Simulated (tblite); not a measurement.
Frequency calculation, with input and output: C$_{3}$H$_{12}$N$_{2}$Si$_{2}$

The run: frequency calculation of C$_{3}$H$_{12}$N$_{2}$Si$_{2}$, SMILES CCN1[SiH2]N[Si@@H]1C. Method and program: GFN2-xTB harmonic vibrations, gas phase (tblite 0.8.0).

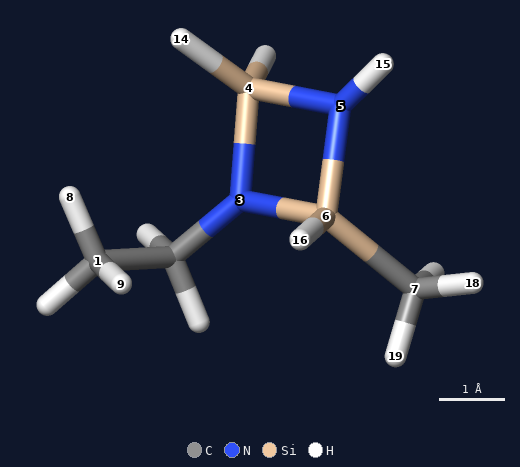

**Figure 1.** The structure as given in the input (stick view, seen on its broad side; atoms are numbered from 1 in the order of the input). Bond lengths as drawn: C–C 1.53 Å, C–H 1.08 to 1.10 Å, C–N 1.43 Å, C–Si 1.89 Å, H–N 1.00 Å, H–Si 1.46 to 1.47 Å and N–Si 1.74 to 1.75 Å.

## Results in brief

| quantity | value |
| --- | --- |
| outcome | converged |
| total energy | −596.2245 eV |
| zero-point energy | 92.7540 kcal/mol |
| hardware | 1 CPU thread, shared host |
| wall time | 1.3 s |
| peak memory | 0.18 GiB |

## Input file
```
{"job": {"kind": "ir", "xc": "GFN2-xTB", "basis": "xTB"}, "charge": 0, "multiplicity": 1}
C     -2.166126    -0.794200    -1.105372
C     -1.222721     0.407516    -1.035459
N     -0.335536     0.350279     0.087718
Si    -0.596855     0.744450     1.764168
N      0.979182     0.041387     1.962496
Si     1.170688    -0.504953     0.318368
C      2.648272     0.186075    -0.635723
H     -2.773238    -0.836800    -0.204737
H     -1.587521    -1.711847    -1.174172
H     -2.819094    -0.720170    -1.971926
H     -0.628781     0.450357    -1.955361
H     -1.816652     1.326865    -0.972924
H     -0.671683     2.182866     2.006051
H     -1.662140     0.003981     2.440570
H      1.531447    -0.117148     2.783380
H      1.077150    -1.965591     0.184582
H      2.704869     1.266861    -0.558200
H      3.575643    -0.227357    -0.253710
H      2.583292    -0.073319    -1.687211
```

The first line tells a small driver script what to run in tblite; the rest is the geometry in Å.

Launched with:
```bash
OMP_NUM_THREADS=1 python <driver script> task.json out
```

## Output
```
mode    cm-1     km/mol
  1      49.4      0.11
  2      78.6      4.69
  3      99.7      0.30
  4     105.8      7.80
  5     132.7      0.30
  6     189.3      1.53
  7     208.8     71.44
  8     276.2      0.40
  9     299.8     22.66
 10     367.5      0.81
 11     434.7      0.45
 12     451.5     12.66
 13     516.2      3.11
 14     544.3    125.05
 15     570.8     22.63
 16     658.9    120.98
 17     674.8    141.19
 18     742.5     41.86
 19     759.9     68.92
 20     789.8    100.59
 21     809.5    244.15
 22     818.4     43.69
 23     832.9    131.33
 24     883.9    235.86
 25     911.5    253.32
 26     989.4      0.12
 27    1074.0      6.57
 28    1081.3    224.38
 29    1161.0     63.21
 30    1267.4    180.28
 31    1276.3      6.38
 32    1335.3     17.82
 33    1366.4     19.37
 34    1393.0      5.71
 35    1481.7      0.40
 36    1483.7      0.24
 37    1486.3      2.66
 38    1491.3      0.09
 39    1501.6      0.54
 40    2180.9    339.19
 41    2220.5    602.99
 42    2268.2    266.32
 43    2902.8     56.19
 44    2918.8     64.02
 45    3027.6     45.88
 46    3038.6     41.31
 47    3042.5     29.04
 48    3048.5     14.78
 49    3049.4     41.28
 50    3052.7     26.44
 51    3535.7      7.58
```

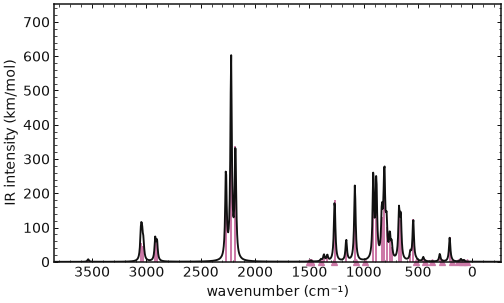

**Figure 2.** Harmonic infrared spectrum, unscaled: sticks (degenerate modes added up, dark ones marked on the axis) with a Lorentzian envelope of 16 cm⁻¹ full width, scaled to the tallest stick. 51 modes from 49 to 3536 cm⁻¹, none imaginary. The strongest line is at 2220 cm⁻¹ (603 km/mol).

Hardware used: one thread of Arm Neoverse N1. The machine was shared with other jobs.
